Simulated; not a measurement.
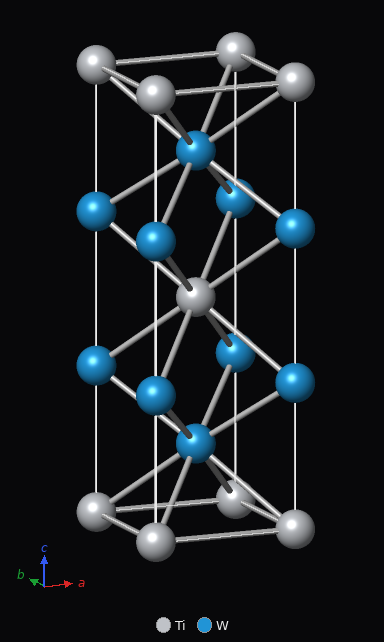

Ball-and-stick representation of a periodic structure, projected slightly off an axis. One conventional unit cell is outlined, and atoms on its boundary appear in each equivalent place.

TiW$_{2}$, space group I4/mmm (No. 139), a = 3.174 Å, b = 3.174 Å, c = 9.599 Å, α = 90.00°, β = 90.00°, γ = 90.00°. The model was built from a structure type filled with these elements by a generator (whether the compound takes this form wasn't checked). Earlier steps of the study, as a rule a relaxation of our own, may have changed the cell and positions, so they can lie some per cent off the listed ones. A calculation with the program used it as input.

This one geometry was computed with an electronic-structure code (DFT, plane waves, PAW) at four levels of theory: PBE with spin-orbit coupling, r2SCAN, PBEsol and PBE.

> Which level gives the highest pressure at this volume, and what does that say about its equilibrium volume?

Highest: PBE with spin-orbit coupling (0.1 GPa) and PBE (0.0 GPa), which points to the largest equilibrium volume. Lowest, with the smallest volume: PBEsol (-7.3 GPa). Levels within 0.5 GPa of each other can't be told apart.

> How does the band gap change with the level of theory?

All levels give a metal.

> Collect the results in a table.

| level | cutoff (eV) | k-mesh of the run's cell | gap (eV) | pressure (GPa) |
| --- | --- | --- | --- | --- |
| PBE with spin-orbit coupling | 420 | 20×20×20 | metal | 0.1 |
| r2SCAN | 500 | 20×20×20 | metal | -3.1 |
| PBEsol | 420 | 20×20×20 | metal | -7.3 |
| PBE | 420 | 20×20×20 | metal | 0.0 |

Gaps are taken on the k-mesh, the band path or extra points of each run.

Wall times with 3 atoms in the input: PBE single point, 55 s; PBEsol single point, 70 s; r2SCAN single point, 1.7 min; PBE single point with spin-orbit coupling, 2.8 min. They ran on one thread of AMD EPYC 9R45 (Zen 5). Launch command: `dft run input.yaml --threads 1 --pin off --max-ram 3072MiB --backend cpu --events-out ev --progress --plain --runs-dir out`. Each time covers all that its run computed. The hosts were shared, and the program was a development build.
